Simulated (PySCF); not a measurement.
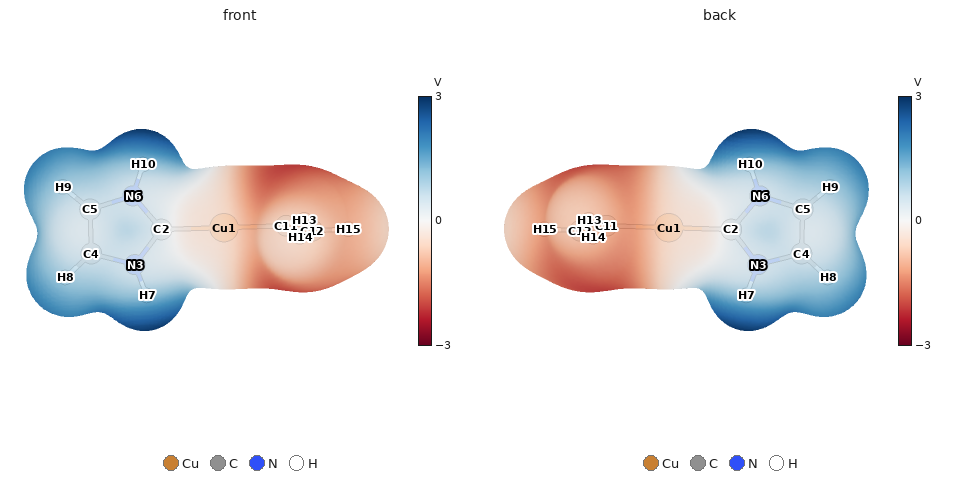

Figure 1: C₅H₇CuN₂ (SMILES C=[CH][Cu]<-[c-]1[nH]cc[nH+]1). The molecular electrostatic potential painted on the density surface at 0.002 e/bohr³, seen from the front and from behind; red is negative and blue positive.

Geometry: PBE0-D3(BJ)/def2-SVP.

The calculation used CAM-B3LYP/def2-SVPD, SCF density, gas phase (PySCF).

```xyz
15

Cu   -0.0752   -0.2268   -1.1408
C    -0.0615   -0.2346    0.7787
N     0.9915   -0.3600    1.6182
C     0.6289   -0.3023    2.9464
C    -0.7193   -0.1321    2.9549
N    -1.1021   -0.0961    1.6317
H     1.9362   -0.4824    1.2780
H     1.3402   -0.3844    3.7630
H    -1.4182   -0.0368    3.7806
H    -2.0514    0.0247    1.3036
C    -0.0912   -0.2005   -3.0502
C     0.2310    0.8422   -3.8357
H    -0.3912   -1.0998   -3.6191
H     0.5485    1.8126   -3.4290
H     0.2009    0.8001   -4.9362
```

Describe the electrostatic potential map.

Answer. The most negative region (about −2.0 V) lies over the π face of C11 and C12, the most positive (about +2.9 V) over H7 and H10.

The TDDFT CAM-B3LYP/def2-SVPD run behind this (15 atoms in its input) took 7.5 min (wall time) on one thread of Intel Xeon at 2.5 GHz, with a peak memory of 1.4 GiB. The host was shared with other jobs, which can slow a run.
